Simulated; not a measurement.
# Molecular dynamics, with input and output: GaH3 (part 1 of 2)

The run: molecular dynamics of GaH3. Method and program: RKS PBE-D4/def2-SVP.

One setting was made poor on purpose. It belongs to a series of runs on one base structure; here: dynamics from the start. Figures and captions count atoms from 1; the log counts them from 0 in places.

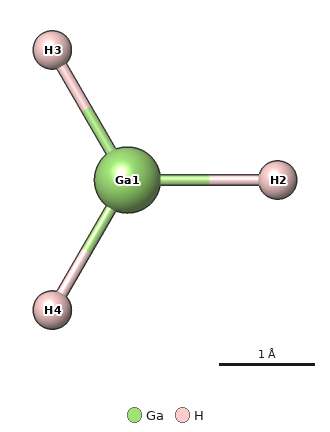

**Figure 1.** The structure as given in the input (ball-and-stick view, seen on its broad side; atoms are numbered from 1 in the order of the input). Sticks mark near contacts. Bond lengths as drawn: Ga–H 1.58 Å.

Input file:
```yaml
crystal:
  periodic: [false, false, false]
  atoms:
    - { symbol: Ga, position_ang: [0.0, 0.0, 1.0e-05] }
    - { symbol: H, position_ang: [0.0, 0.0, 1.581204] }
    - { symbol: H, position_ang: [1.369336, 0.0, -0.790607] }
    - { symbol: H, position_ang: [-1.369336, 0.0, -0.790607] }
basis:
  gaussian: { orbitals: def2-SVP }
hamiltonian:
  xc: pbe
  dispersion: d4
md:
  timestep: 2.5
  n_steps: 40
  ensemble: nve
  temperature: 1000.0
  initial_velocities: maxwell_boltzmann
  seed: 265818
```

Machine: 1 thread of Arm Neoverse V2, 24 GiB of memory available, shared host.

Launched with:
```bash
dft run input.yaml --threads 1 --pin off --max-ram 2048MiB --backend cpu --events-out ev --progress --plain --runs-dir out
```

What the program printed:
```
Engine: dft, aarch64-unknown-linux-gnu
Functional definition: PBE
  parameter kappa = 0.804
  parameter beta = 0.06672455060314922
  exchange = pbe_x(kappa = kappa, mu = beta*pi^2/3)
  correlation = pbe_c(beta = beta)
529 factors; their error is unknown
mean field evaluation 1: about -52409.5128 eV, gradient 3.1e1 eV
mean field evaluation 2: about -52409.0932 eV, gradient 4.1e1 eV
mean field evaluation 4: about -52410.9281 eV, gradient 3.2e-1 eV
mean field evaluation 8: about -52410.9079 eV, gradient 2.4e-3 eV
mean field -52410.90791626 eV, -1926.0653405334 hartree, gradient 2.4e-6 eV, S^2 0.000000; 0 other end points of the search recorded, 0 dependent functions left out
the calculation of the forces begins
reference -52410.90795035 eV, -1926.0653417859 hartree; 17, 17 occupied and 30, 30 virtual orbitals, 529 factors
md step     0: t =     0.00 fs  T =  1000.0 K  F+E_penalty+E_count = -52410.94214383 eV  E_kin = 0.258520 eV  conserved = -52410.68362383 eV  (22 SCF iters)
these checks for a lower state are left out or cut short: starts, cluster_reference, orbital_swaps, neighbouring_geometries, increment
529 factors; their error is unknown
mean field evaluation 16: about -52410.7714 eV, gradient 4.3e-2 eV
mean field -52410.77141670 eV, -1926.0603242669 hartree, gradient 3.9e-5 eV, S^2 0.000000; 0 other end points of the search recorded, 0 dependent functions left out
[... from here on the field's lines of each further geometry are left out, up to the last ...]
md step     1: t =     2.50 fs  T =   585.9 K  F+E_penalty+E_count = -52410.80561777 eV  E_kin = 0.151455 eV  conserved = -52410.65416278 eV  (21 SCF iters, 7 dispersion substeps)
md step     2: t =     5.00 fs  T =   162.7 K  F+E_penalty+E_count = -52410.68538831 eV  E_kin = 0.042064 eV  conserved = -52410.64332431 eV  (22 SCF iters, 7 dispersion substeps)
md step     3: t =     7.50 fs  T =   418.1 K  F+E_penalty+E_count = -52410.76144390 eV  E_kin = 0.108099 eV  conserved = -52410.65334499 eV  (21 SCF iters, 7 dispersion substeps)
md step     4: t =    10.00 fs  T =   736.7 K  F+E_penalty+E_count = -52410.87053036 eV  E_kin = 0.190449 eV  conserved = -52410.68008171 eV  (21 SCF iters, 7 dispersion substeps)
md step     5: t =    12.50 fs  T =   172.5 K  F+E_penalty+E_count = -52410.69182504 eV  E_kin = 0.044597 eV  conserved = -52410.64722810 eV  (21 SCF iters, 7 dispersion substeps)
md step     6: t =    15.00 fs  T =   297.6 K  F+E_penalty+E_count = -52410.73408949 eV  E_kin = 0.076938 eV  conserved = -52410.65715189 eV  (22 SCF iters, 7 dispersion substeps)
md step     7: t =    17.50 fs  T =   856.7 K  F+E_penalty+E_count = -52410.90149605 eV  E_kin = 0.221470 eV  conserved = -52410.68002634 eV  (22 SCF iters, 7 dispersion substeps)
md step     8: t =    20.00 fs  T =   478.1 K  F+E_penalty+E_count = -52410.77461449 eV  E_kin = 0.123604 eV  conserved = -52410.65101002 eV  (21 SCF iters, 7 dispersion substeps)
md step     9: t =    22.50 fs  T =   275.4 K  F+E_penalty+E_count = -52410.71764124 eV  E_kin = 0.071191 eV  conserved = -52410.64645036 eV  (21 SCF iters, 7 dispersion substeps)
md step    10: t =    25.00 fs  T =   639.1 K  F+E_penalty+E_count = -52410.82272609 eV  E_kin = 0.165224 eV  conserved = -52410.65750195 eV  (21 SCF iters, 7 dispersion substeps)
md step    11: t =    27.50 fs  T =   875.1 K  F+E_penalty+E_count = -52410.90720079 eV  E_kin = 0.226224 eV  conserved = -52410.68097724 eV  (21 SCF iters, 7 dispersion substeps)
md step    12: t =    30.00 fs  T =   256.5 K  F+E_penalty+E_count = -52410.71016643 eV  E_kin = 0.066307 eV  conserved = -52410.64385900 eV  (21 SCF iters, 7 dispersion substeps)
md step    13: t =    32.50 fs  T =   327.5 K  F+E_penalty+E_count = -52410.74627446 eV  E_kin = 0.084657 eV  conserved = -52410.66161752 eV  (21 SCF iters, 7 dispersion substeps)
md step    14: t =    35.00 fs  T =   695.1 K  F+E_penalty+E_count = -52410.85624965 eV  E_kin = 0.179707 eV  conserved = -52410.67654259 eV  (21 SCF iters, 7 dispersion substeps)
md step    15: t =    37.50 fs  T =   293.7 K  F+E_penalty+E_count = -52410.72691092 eV  E_kin = 0.075924 eV  conserved = -52410.65098740 eV  (21 SCF iters, 7 dispersion substeps)
md step    16: t =    40.00 fs  T =   147.9 K  F+E_penalty+E_count = -52410.68560659 eV  E_kin = 0.038246 eV  conserved = -52410.64736099 eV  (20 SCF iters, 7 dispersion substeps)
md step    17: t =    42.50 fs  T =   578.5 K  F+E_penalty+E_count = -52410.80709227 eV  E_kin = 0.149555 eV  conserved = -52410.65753693 eV  (21 SCF iters, 7 dispersion substeps)
md step    18: t =    45.00 fs  T =   912.8 K  F+E_penalty+E_count = -52410.91800374 eV  E_kin = 0.235972 eV  conserved = -52410.68203169 eV  (21 SCF iters, 7 dispersion substeps)
md step    19: t =    47.50 fs  T =   408.2 K  F+E_penalty+E_count = -52410.74959446 eV  E_kin = 0.105531 eV  conserved = -52410.64406395 eV  (21 SCF iters, 7 dispersion substeps)
md step    20: t =    50.00 fs  T =   554.1 K  F+E_penalty+E_count = -52410.81141811 eV  E_kin = 0.143236 eV  conserved = -52410.66818174 eV  (21 SCF iters, 7 dispersion substeps)
md step    21: t =    52.50 fs  T =   799.3 K  F+E_penalty+E_count = -52410.88386131 eV  E_kin = 0.206626 eV  conserved = -52410.67723564 eV  (22 SCF iters, 7 dispersion substeps)
md step    22: t =    55.00 fs  T =   264.1 K  F+E_penalty+E_count = -52410.71883518 eV  E_kin = 0.068285 eV  conserved = -52410.65054998 eV  (21 SCF iters, 7 dispersion substeps)
md step    23: t =    57.50 fs  T =    84.6 K  F+E_penalty+E_count = -52410.67070329 eV  E_kin = 0.021869 eV  conserved = -52410.64883440 eV  (20 SCF iters, 7 dispersion substeps)
md step    24: t =    60.00 fs  T =   484.4 K  F+E_penalty+E_count = -52410.78621314 eV  E_kin = 0.125218 eV  conserved = -52410.66099554 eV  (21 SCF iters, 7 dispersion substeps)
md step    25: t =    62.50 fs  T =   689.9 K  F+E_penalty+E_count = -52410.86152175 eV  E_kin = 0.178348 eV  conserved = -52410.68317352 eV  (21 SCF iters, 7 dispersion substeps)
md step    26: t =    65.00 fs  T =   256.6 K  F+E_penalty+E_count = -52410.70003435 eV  E_kin = 0.066336 eV  conserved = -52410.63369874 eV  (21 SCF iters, 7 dispersion substeps)
md step    27: t =    67.50 fs  T =   685.0 K  F+E_penalty+E_count = -52410.85741489 eV  E_kin = 0.177079 eV  conserved = -52410.68033602 eV  (20 SCF iters, 7 dispersion substeps)
md step    28: t =    70.00 fs  T =   872.0 K  F+E_penalty+E_count = -52410.89889318 eV  E_kin = 0.225422 eV  conserved = -52410.67347105 eV  (21 SCF iters, 7 dispersion substeps)
md step    29: t =    72.50 fs  T =   390.3 K  F+E_penalty+E_count = -52410.75428106 eV  E_kin = 0.100900 eV  conserved = -52410.65338148 eV  (21 SCF iters, 7 dispersion substeps)
md step    30: t =    75.00 fs  T =   241.4 K  F+E_penalty+E_count = -52410.71514859 eV  E_kin = 0.062417 eV  conserved = -52410.65273130 eV  (21 SCF iters, 7 dispersion substeps)
md step    31: t =    77.50 fs  T =   543.7 K  F+E_penalty+E_count = -52410.80389128 eV  E_kin = 0.140568 eV  conserved = -52410.66332279 eV  (21 SCF iters, 7 dispersion substeps)
md step    32: t =    80.00 fs  T =   611.6 K  F+E_penalty+E_count = -52410.84160266 eV  E_kin = 0.158103 eV  conserved = -52410.68349983 eV  (21 SCF iters, 7 dispersion substeps)
md step    33: t =    82.50 fs  T =   107.4 K  F+E_penalty+E_count = -52410.66288973 eV  E_kin = 0.027766 eV  conserved = -52410.63512396 eV  (21 SCF iters, 7 dispersion substeps)
md step    34: t =    85.00 fs  T =   510.5 K  F+E_penalty+E_count = -52410.81152725 eV  E_kin = 0.131968 eV  conserved = -52410.67955923 eV  (21 SCF iters, 7 dispersion substeps)
md step    35: t =    87.50 fs  T =   756.5 K  F+E_penalty+E_count = -52410.86954398 eV  E_kin = 0.195575 eV  conserved = -52410.67396895 eV  (21 SCF iters, 7 dispersion substeps)
md step    36: t =    90.00 fs  T =   394.6 K  F+E_penalty+E_count = -52410.75804466 eV  E_kin = 0.102013 eV  conserved = -52410.65603213 eV  (21 SCF iters, 7 dispersion substeps)
md step    37: t =    92.50 fs  T =   328.6 K  F+E_penalty+E_count = -52410.73920945 eV  E_kin = 0.084937 eV  conserved = -52410.65427248 eV  (21 SCF iters, 7 dispersion substeps)
md step    38: t =    95.00 fs  T =   692.4 K  F+E_penalty+E_count = -52410.84524506 eV  E_kin = 0.178994 eV  conserved = -52410.66625071 eV  (21 SCF iters, 7 dispersion substeps)
md step    39: t =    97.50 fs  T =   738.8 K  F+E_penalty+E_count = -52410.87819257 eV  E_kin = 0.190988 eV  conserved = -52410.68720470 eV  (21 SCF iters, 7 dispersion substeps)
the calculation of the forces begins
reference -52410.64992361 eV, -1926.0558594783 hartree; 17, 17 occupied and 30, 30 virtual orbitals, 529 factors
529 factors; their error is unknown
mean field -52410.64988994 eV, -1926.0558582407 hartree, gradient 2.7e-5 eV, S^2 0.000000; 1 other end points of the search recorded, 0 dependent functions left out
the calculation of the forces begins
reference -52410.64992361 eV, -1926.0558594783 hartree; 17, 17 occupied and 30, 30 virtual orbitals, 529 factors
md step    40: t =   100.00 fs  T =   196.4 K  F+E_penalty+E_count = -52410.68441537 eV  E_kin = 0.050767 eV  conserved = -52410.63364878 eV  (21 SCF iters, 7 dispersion substeps)
```

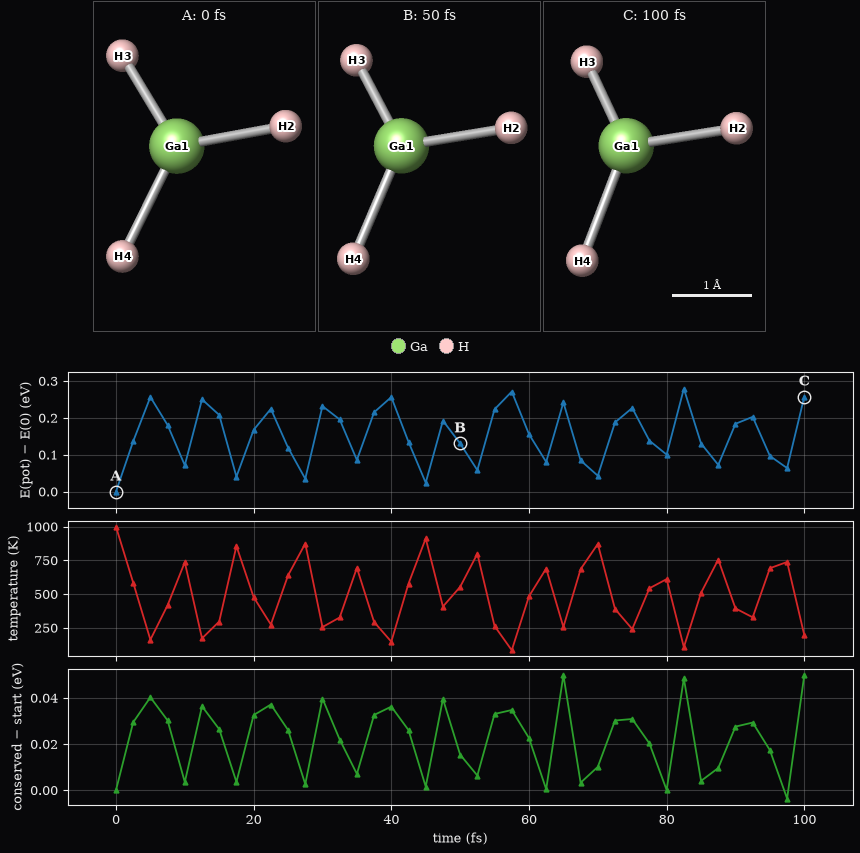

**Figure 2.** Frames of the molecular dynamics (ball-and-stick, seen at a tilt) above the curves, on which the letters mark them. The trajectory kept here has 41 frames over 100 fs. The temperature starts at 1000 K, ranges from 85 to 1000 K and averages 486 K over the second half. The potential energy ends 0.258 eV above its first value. The conserved quantity stays within 0.054 eV. After an unweighted best fit of the last frame on the first, the root-mean-square displacement is 0.08 Å.

```
Total energy: -52410.68444905 eV, -1926.0571282646 hartree
Atom 0 at     0.002803     0.001536    -0.004647 Å, force    -2.817200    -0.084121     1.856085 eV/Å
Atom 1 at    -0.026871    -0.004765     1.598211 Å, force     0.010906     0.073310    -0.155400 eV/Å
Atom 2 at     1.277143    -0.064324    -0.622082 Å, force     2.616034    -0.059496    -1.538508 eV/Å
Atom 3 at    -1.444161    -0.037174    -0.654041 Å, force     0.190260     0.070307    -0.162177 eV/Å
Dipole moment:     0.067178     0.023445    -0.102249 e Å
```

Trajectory as extended XYZ (Å, eV, eV/Å), 41 frames, from step=0 to step=40:
```
4
Properties=species:S:1:pos:R:3:forces:R:3 step=0 time_fs=0.0 energy=-52410.94214 temperature=1000.0
Ga    0.0000    0.0000    0.0000    0.0000   0.0000   0.0000
H     0.0000    0.0000    1.5812    0.0000   0.0000   0.0001
H     1.3693    0.0000   -0.7906    0.0001   0.0000  -0.0001
H    -1.3693    0.0000   -0.7906   -0.0001   0.0000  -0.0001
4
Properties=species:S:1:pos:R:3:forces:R:3 step=1 time_fs=2.5 energy=-52410.80562 temperature=585.9
Ga   -0.0017    0.0012   -0.0003    1.4565  -0.1485  -0.6124
H    -0.0170   -0.0268    1.5614    0.0987   0.0422   0.3108
H     1.5177   -0.0268   -0.8202   -1.3346   0.0648   0.6308
H    -1.3806   -0.0268   -0.7214   -0.2207   0.0414  -0.3292
4
Properties=species:S:1:pos:R:3:forces:R:3 step=2 time_fs=5.0 energy=-52410.68539 temperature=162.7
Ga   -0.0022    0.0022   -0.0011    1.7459  -0.2788  -0.6258
H    -0.0281   -0.0511    1.5602    0.1493   0.0772   0.3455
H     1.5862   -0.0497   -0.8121   -1.7020   0.1256   0.7172
H    -1.4050   -0.0511   -0.6720   -0.1932   0.0761  -0.4368
4
Properties=species:S:1:pos:R:3:forces:R:3 step=3 time_fs=7.5 energy=-52410.76144 temperature=418.1
Ga   -0.0012    0.0030   -0.0024    1.1935  -0.3962  -0.2475
H    -0.0302   -0.0708    1.5797    0.1344   0.1162   0.0729
H     1.5527   -0.0652   -0.7610   -1.4520   0.1625   0.4969
H    -1.4410   -0.0709   -0.6486    0.1241   0.1175  -0.3222
4
Properties=species:S:1:pos:R:3:forces:R:3 step=4 time_fs=10.0 energy=-52410.87053 temperature=736.7
Ga    0.0009    0.0034   -0.0040   -0.2946  -0.4511   0.5635
H    -0.0244   -0.0835    1.6036    0.0659   0.1516  -0.2330
H     1.4324   -0.0709   -0.6802   -0.2064   0.1433  -0.1810
H    -1.4696   -0.0837   -0.6445    0.4352   0.1562  -0.1495
4
Properties=species:S:1:pos:R:3:forces:R:3 step=5 time_fs=12.5 energy=-52410.69183 temperature=172.5
Ga    0.0027    0.0035   -0.0051   -2.7484  -0.3746   1.7837
H    -0.0145   -0.0871    1.6135   -0.0131   0.1657  -0.3440
H     1.2998   -0.0680   -0.6102    2.2708   0.0380  -1.3855
H    -1.4721   -0.0871   -0.6494    0.4908   0.1709  -0.0541
4
Properties=species:S:1:pos:R:3:forces:R:3 step=6 time_fs=15.0 energy=-52410.73409 temperature=297.6
Ga    0.0021    0.0032   -0.0046   -2.3013  -0.3430   1.6503
H    -0.0055   -0.0809    1.6028   -0.0238   0.1494  -0.2212
H     1.3030   -0.0628   -0.6231    2.0910   0.0457  -1.2933
H    -1.4453   -0.0803   -0.6575    0.2342   0.1479  -0.1357
4
Properties=species:S:1:pos:R:3:forces:R:3 step=7 time_fs=17.5 energy=-52410.90150 temperature=856.7
Ga   -0.0004    0.0027   -0.0028    0.4744  -0.3303   0.3196
H     0.0021   -0.0657    1.5789    0.0301   0.1098   0.0715
H     1.4313   -0.0549   -0.7134   -0.3292   0.1192  -0.0529
H    -1.4045   -0.0646   -0.6737   -0.1753   0.1013  -0.3382
```

Timing: the PBE-D4/def2-SVP dynamics run behind this (4 atoms in its input) took 20 s of wall time on one thread of Arm Neoverse V2. The machine was shared with other jobs. The program was a development build.
